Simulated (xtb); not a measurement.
**Na2Br2 ((NaBr)2 ring): a chain of runs**

We compute an optimisation with harmonic vibrations (singlet Na2Br2, GFN2-xTB), then an optimisation with harmonic vibrations (triplet CH3ClSi, GFN2-xTB), then an optimisation with harmonic vibrations (triplet CH3Br2ClNa2Si, GFN2-xTB) of Br2Na2 and its partners. 

The calculation is run with xtb 6.7.1 later snapshot.

## (1) The molecule

Na2Br2 has 4 atoms, charge 0, and is taken as a singlet. Geometry: a GFN2-xTB relaxation, a rough one for these elements and not checked as a minimum. The run starts from this shape.

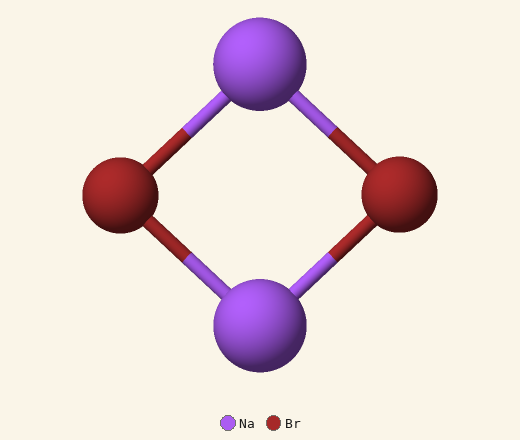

The structure, seen from a chosen angle (sodium purple, bromine red).

## (2) An optimisation with harmonic vibrations at GFN2-xTB (ALPB toluene) (run 1)

geom.xyz

```xyz
4

Na    -0.92026    -0.98597    -1.23158
Br     1.68485    -0.53010    -0.83414
Na     0.91978     0.99071     1.22768
Br    -1.68437     0.52536     0.83803
```

On the command line:

```bash
$ xtb geom.xyz --alpb toluene --gfn 2 -c 0 --ohess tight > out.txt 2> xtb.err
```

What it wrote:

```text
* xtb version 6.7.1
[...]
      * Solvation model:               ALPB
        Solvent                        toluene
[...]
        Solvent mass                       7.8110E+01 g/mol
[...]
          :  # basis functions                  28          :
[...]
          :  # electrons                        16          :
[...]
          :  Hamiltonian                  GFN2-xTB          :
[...]
          :  net charge                          0          :
          :  unpaired electrons                  0          :
[...]
   *** convergence criteria satisfied after 11 iterations ***
[...]
   *** GEOMETRY OPTIMIZATION CONVERGED AFTER 8 ITERATIONS ***
[...]
   *** convergence criteria satisfied after 3 iterations ***
[...]
         ::                     SUMMARY                     ::
         :::::::::::::::::::::::::::::::::::::::::::::::::::::
         :: total energy              -8.814293566823 Eh    ::
         :: w/o Gsasa/hb/shift        -8.801068995719 Eh    ::
         :: gradient norm              0.000326238441 Eh/a0 ::
         :: HOMO-LUMO gap              2.730725070607 eV    ::
         ::.................................................::
         :: SCC energy                -8.819878388810 Eh    ::
         :: -> isotropic ES            0.169449106258 Eh    ::
         :: -> anisotropic ES          0.001801604894 Eh    ::
         :: -> anisotropic XC          0.000211431328 Eh    ::
         :: -> dispersion             -0.002198543782 Eh    ::
         :: -> Gsolv                  -0.025716970020 Eh    ::
         ::    -> Gelec               -0.012492398916 Eh    ::
         ::    -> Gsasa               -0.015432714243 Eh    ::
         ::    -> Ghb                  0.000000000000 Eh    ::
         ::    -> Gshift               0.002208143139 Eh    ::
[...]
         8        2.0000           -0.3805379             -10.3550 (HOMO)
         9                         -0.2801855              -7.6242 (LUMO)
[...]
     #   Z          covCN         q      C6AA      α(0)
     1  11          1.797     0.686    68.357    26.756
     2  35          1.396    -0.686   205.149    23.094
     3  11          1.797     0.686    68.357    26.756
     4  35          1.397    -0.686   205.139    23.094
[...]
molecular dipole:
                 x           y           z       tot (Debye)
 q only:       -0.011       0.008       0.003
   full:       -0.011       0.008       0.003       0.035
molecular quadrupole (traceless):
[...]
 projected vibrational frequencies (cm⁻¹)
eigval :       -0.00    -0.00    -0.00     0.00     0.00     0.00
eigval :       51.41    67.93   123.28   142.12   145.67   152.25
 reduced masses (amu)
    1:     47.22    2:     57.88    3:     51.87    4:     26.24    5:     53.00    6:     53.19
    7:     27.34    8:     52.50    9:     27.15   10:     27.34   11:     27.34   12:     27.05
 IR intensities (km·mol⁻¹)
    1:      0.00    2:      0.00    3:      0.00    4:      0.00    5:      0.00    6:      0.00
    7:     52.55    8:      0.00    9:      0.18   10:     45.61   11:     56.36   12:      1.29
[...]
          | TOTAL ENERGY               -8.814293565707 Eh   |
          | TOTAL ENTHALPY             -8.804693373861 Eh   |
          | TOTAL FREE ENERGY          -8.846562936204 Eh   |
          | GRADIENT NORM               0.000326233117 Eh/α |
[...]
```

Standard error:

```text
normal termination of xtb
```

It also wrote xtbopt.xyz:

```text
4
 energy: -8.814293566823 gnorm: 0.000326238441 xtb: 6.7.1
Na          -0.96442228644761       -1.02992546489909       -1.28256751136338
Br           1.68729235114872       -0.52809298099166       -0.83509999320192
Na           0.96043162318750        1.03288984186926        1.28347136708147
Br          -1.68330168792351        0.52512860400404        0.83418613748382
```

It took 0.078 s on 1 thread of Arm Neoverse V2, shared host.

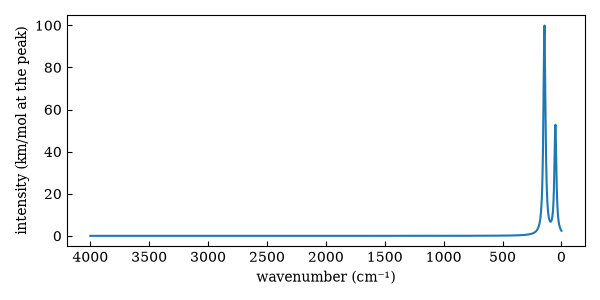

Harmonic infrared spectrum, unscaled, lines broadened by 10 cm⁻¹.

## (3) CH3ClSi: an optimisation with harmonic vibrations at GFN2-xTB (ALPB toluene) (run 2)

.CHRG

```
0
```

.UHF

```
2
```

struc.xyz

```xyz
6
CH3ClSi
Si    -0.10998000     0.53970000    -0.22801000
C     -0.33968000    -1.13704000     0.49272000
Cl     0.65492000    -2.33731000     0.98287000
H      0.59787000     0.48037000    -1.51506000
H     -1.46701000     1.04481000    -0.40236000
H      0.66387000     1.40947000     0.66984000
```

On the command line:

```bash
$ xtb struc.xyz --gfn 2 --ohess tight --alpb toluene > struc.out 2> xtb.err
```

What it wrote, cut to the lines that bear on the results:

```text
* xtb version 6.7.1
[...]
      * Solvation model:               ALPB
        Solvent                        toluene
[...]
        Solvent mass                       7.8110E+01 g/mol
[...]
          :  # basis functions                  27          :
[...]
          :  # electrons                        18          :
[...]
          :  Hamiltonian                  GFN2-xTB          :
[...]
          :  net charge                          0          :
          :  unpaired electrons                  2          :
[...]
   *** convergence criteria satisfied after 13 iterations ***
[...]
   *** GEOMETRY OPTIMIZATION CONVERGED AFTER 3 ITERATIONS ***
[...]
   *** convergence criteria satisfied after 3 iterations ***
[...]
         ::                     SUMMARY                     ::
         :::::::::::::::::::::::::::::::::::::::::::::::::::::
         :: total energy              -9.796936122413 Eh    ::
         :: w/o Gsasa/hb/shift        -9.794628995457 Eh    ::
         :: gradient norm              0.000274119583 Eh/a0 ::
         :: HOMO-LUMO gap              3.957074849379 eV    ::
         ::.................................................::
         :: SCC energy                -9.853592632127 Eh    ::
         :: -> isotropic ES            0.007235466267 Eh    ::
         :: -> anisotropic ES          0.002937183082 Eh    ::
         :: -> anisotropic XC          0.002436642771 Eh    ::
         :: -> dispersion             -0.003346846732 Eh    ::
         :: -> Gsolv                  -0.002253921259 Eh    ::
         ::    -> Gelec                0.000053205696 Eh    ::
         ::    -> Gsasa               -0.004515270094 Eh    ::
         ::    -> Ghb                  0.000000000000 Eh    ::
         ::    -> Gshift               0.002208143139 Eh    ::
[...]
        10        1.0000           -0.3250575              -8.8453 (HOMO)
        11                         -0.1796380              -4.8882 (LUMO)
[...]
molecular dipole:
                 x           y           z       tot (Debye)
 q only:        0.051       0.206      -0.089
   full:        0.368       0.064      -0.036       0.953
molecular quadrupole (traceless):
[...]
          | TOTAL ENERGY               -9.796936122362 Eh   |
          | TOTAL ENTHALPY             -9.763836382622 Eh   |
          | TOTAL FREE ENERGY          -9.798093732083 Eh   |
          | GRADIENT NORM               0.000274359298 Eh/α |
[...]
```

Standard error:

```text
normal termination of xtb
```

It also wrote vibspectrum:

```text
$vibrational spectrum
#  mode     symmetry     wave number   IR intensity    selection rules
#                         cm**(-1)      (km*mol⁻¹)        IR
     1                      -0.00         0.00000          -
     2                      -0.00         0.00000          -
     3                       0.00         0.00000          -
     4                       0.00         0.00000          -
     5                       0.00         0.00000          -
     6                       0.00         0.00000          -
     7        a             83.00         1.67765         YES
     8        a            158.65         4.29036         YES
     9        a            466.12        54.58546         YES
    10        a            518.25        68.63060         YES
    11        a            599.84        70.35521         YES
    12        a            760.79       168.78235         YES
    13        a            768.66       471.75923         YES
    14        a            800.00       183.03124         YES
    15        a           1078.23         4.72224         YES
    16        a           2154.30       359.45082         YES
    17        a           2184.18       155.57165         YES
    18        a           2288.73       301.91593         YES
$end
```

It also wrote xtbopt.xyz:

```text
6
 energy: -9.796936122413 gnorm: 0.000274119583 xtb: 6.7.1
Si          -0.10984639217010        0.54117710793605       -0.22833811756520
C           -0.34139050572757       -1.13692529990697        0.49326900535497
Cl           0.65608954417689       -2.33785938613499        0.98211932167252
H            0.59897897169089        0.47886700327852       -1.51536630187594
H           -1.46829882012265        1.04462657049318       -0.40225234473362
H            0.66445720215254        1.41011400438657        0.67056843718218
```

Wall time 0.086 s (1 thread of Arm Neoverse V2, shared host).

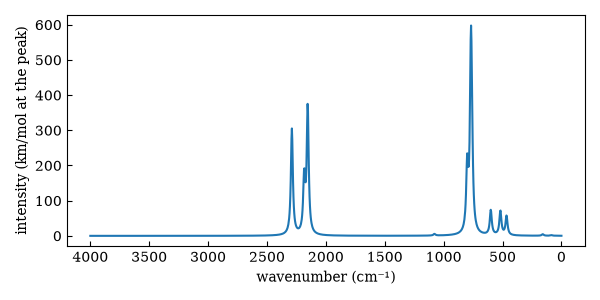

Harmonic infrared spectrum, unscaled, lines broadened by 10 cm⁻¹.

## (4) CH3Br2ClNa2Si: an optimisation with harmonic vibrations at GFN2-xTB (ALPB toluene) (run 3)

mol.xyz

```xyz
10
CH3Br2ClNa2Si
Na    -0.920260    -0.985970    -1.231580
Br     1.684850    -0.530100    -0.834140
Na     0.919780     0.990710     1.227680
Br    -1.684370     0.525360     0.838030
Si     2.752720    -2.030840    -4.353150
C      1.437710    -0.751850    -4.216740
Cl     0.218860    -0.231930    -5.172880
H      3.641170    -1.770220    -5.494990
H      3.480930    -1.933220    -3.093290
H      2.180520    -3.373860    -4.527410
```

On the command line:

```bash
$ xtb mol.xyz --uhf 2 --ohess tight --alpb toluene | tee mol.out
```

What it wrote, cut to the lines that bear on the results:

```text
* xtb version 6.7.1
[...]
      * Solvation model:               ALPB
        Solvent                        toluene
[...]
        Solvent mass                       7.8110E+01 g/mol
[...]
          :  # basis functions                  55          :
[...]
          :  # electrons                        34          :
[...]
          :  Hamiltonian                  GFN2-xTB          :
[...]
          :  net charge                          0          :
          :  unpaired electrons                  2          :
[...]
   *** convergence criteria satisfied after 16 iterations ***
[...]
   *** GEOMETRY OPTIMIZATION CONVERGED AFTER 68 ITERATIONS ***
[...]
   *** convergence criteria satisfied after 3 iterations ***
[...]
         ::                     SUMMARY                     ::
         :::::::::::::::::::::::::::::::::::::::::::::::::::::
         :: total energy             -18.634664860137 Eh    ::
         :: w/o Gsasa/hb/shift       -18.618604275637 Eh    ::
         :: gradient norm              0.000306539849 Eh/a0 ::
         :: HOMO-LUMO gap              2.263082142865 eV    ::
         ::.................................................::
         :: SCC energy               -18.694596321015 Eh    ::
         :: -> isotropic ES            0.182434226992 Eh    ::
         :: -> anisotropic ES          0.001124127110 Eh    ::
         :: -> anisotropic XC          0.002157528062 Eh    ::
         :: -> dispersion             -0.007487414473 Eh    ::
         :: -> Gsolv                  -0.029389496841 Eh    ::
         ::    -> Gelec               -0.013328912341 Eh    ::
         ::    -> Gsasa               -0.018268727638 Eh    ::
         ::    -> Ghb                  0.000000000000 Eh    ::
         ::    -> Gshift               0.002208143139 Eh    ::
[...]
        18        1.0000           -0.3438619              -9.3570 (HOMO)
        19                         -0.2606956              -7.0939 (LUMO)
[...]
molecular dipole:
                 x           y           z       tot (Debye)
 q only:        0.657      -0.788      -1.142
   full:        0.237      -0.360      -0.897       2.531
molecular quadrupole (traceless):
[...]
          | TOTAL ENERGY              -18.634664860215 Eh   |
          | TOTAL ENTHALPY            -18.591330113461 Eh   |
          | TOTAL FREE ENERGY         -18.651496242529 Eh   |
          | GRADIENT NORM               0.000306268389 Eh/α |
[...]
```

Standard error:

```text
normal termination of xtb
```

It also wrote vibspectrum:

```text
$vibrational spectrum
#  mode     symmetry     wave number   IR intensity    selection rules
#                         cm**(-1)      (km*mol⁻¹)        IR
     1                      -0.00         0.00000          -
     2                      -0.00         0.00000          -
     3                      -0.00         0.00000          -
     4                      -0.00         0.00000          -
     5                      -0.00         0.00000          -
     6                       0.00         0.00000          -
     7        a            -35.89         1.38203         YES
     8        a              5.69         0.39345         YES
     9        a             12.50         0.49931         YES
    10        a             37.55        31.98929         YES
    11        a             41.62         0.84369         YES
    12        a             44.95         0.00892         NO
    13        a             70.44         7.76622         YES
    14        a             82.62        10.82459         YES
    15        a             96.10         0.90573         YES
    16        a            116.55        13.42102         YES
    17        a            146.06        25.18068         YES
    18        a            153.80        38.41607         YES
    19        a            164.67         5.49008         YES
    20        a            172.42         7.48913         YES
    21        a            451.11        37.74005         YES
    22        a            501.96        83.38407         YES
    23        a            611.34         0.63083         YES
    24        a            736.75      1014.07319         YES
    25        a            739.81       199.78973         YES
    26        a            776.10       239.01008         YES
    27        a            953.19       454.27268         YES
    28        a           2175.81       281.78777         YES
    29        a           2195.62       147.06935         YES
    30        a           2297.24       223.02017         YES
$end
```

It also wrote xtbopt.xyz:

```text
10
 energy: -18.634664860137 gnorm: 0.000306539849 xtb: 6.7.1
Na           0.82628688152396       -0.25143672699936       -1.43041521478359
Br           1.67342292292284        1.61822684001996        0.43058458819036
Na          -0.53907824608072        1.09245973764677        1.88106392338677
Br          -1.47660228606293       -0.66011628532470        0.05074991859007
Si           2.57704254039630       -2.41821481554779       -4.81384151659221
C            1.66896190190342       -1.29929849678354       -3.62080552405129
Cl           0.60987950534623       -0.13453278032107       -4.06956250221078
H            3.34101387028507       -1.58185185018944       -5.75014117261414
H            3.43617865447879       -3.24360429423440       -3.97315230860115
H            1.59465765991615       -3.21366999988805       -5.56298044098352
```

Wall time 1.1 s (1 thread of Arm Neoverse V2, shared host).

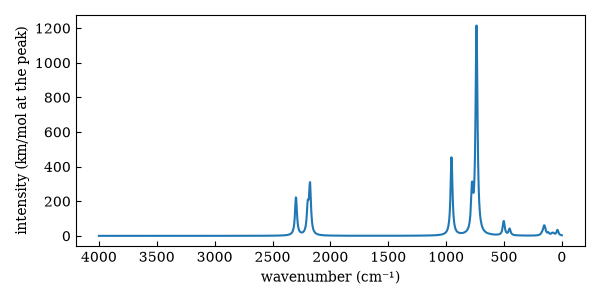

Harmonic infrared spectrum, unscaled, lines broadened by 10 cm⁻¹.

## (5) What came out

```
                                       quantity          value
       run 1, GFN2-xTB: total energy at the end    -8.81429 Eh
                 run 1, GFN2-xTB: dipole moment         0.04 D
                   run 1, GFN2-xTB: HOMO energy      -10.36 eV
                   run 1, GFN2-xTB: LUMO energy       -7.62 eV
                 run 1, GFN2-xTB: HOMO–LUMO gap        2.73 eV
             run 1, GFN2-xTB: dispersion energy   -5.77 kJ/mol
    run 1, GFN2-xTB: solvent term in the energy   -67.5 kJ/mol
run 1, GFN2-xTB: mean polarisability (D4 model)     99.7 bohr³
    run 1, GFN2-xTB: lowest harmonic wavenumber        51 cm⁻¹
   run 1, GFN2-xTB: highest harmonic wavenumber       152 cm⁻¹
             run 1, GFN2-xTB: zero-point energy     4.1 kJ/mol
               CH3ClSi: total energy at the end    -9.79694 Eh
                         CH3ClSi: dipole moment         0.95 D
           CH3ClSi: HOMO energy (partly filled)       -8.85 eV
                           CH3ClSi: LUMO energy       -4.89 eV
                     CH3ClSi: dispersion energy   -8.79 kJ/mol
            CH3ClSi: solvent term in the energy    -5.9 kJ/mol
        CH3ClSi: mean polarisability (D4 model)     54.8 bohr³
            CH3ClSi: lowest harmonic wavenumber        83 cm⁻¹
           CH3ClSi: highest harmonic wavenumber      2289 cm⁻¹
                     CH3ClSi: zero-point energy    70.9 kJ/mol
         CH3Br2ClNa2Si: total energy at the end   -18.63466 Eh
                   CH3Br2ClNa2Si: dipole moment         2.53 D
     CH3Br2ClNa2Si: HOMO energy (partly filled)       -9.36 eV
                     CH3Br2ClNa2Si: LUMO energy       -7.09 eV
               CH3Br2ClNa2Si: dispersion energy  -19.66 kJ/mol
```

In words: All 6 modes (run 1, GFN2-xTB) are real, so the shape is a minimum at this level. All 12 modes (CH3ClSi) are real, so the shape is a minimum at this level. 1 mode is imaginary (lowest 36i cm⁻¹); so small a value may be numerical noise or a very soft motion.
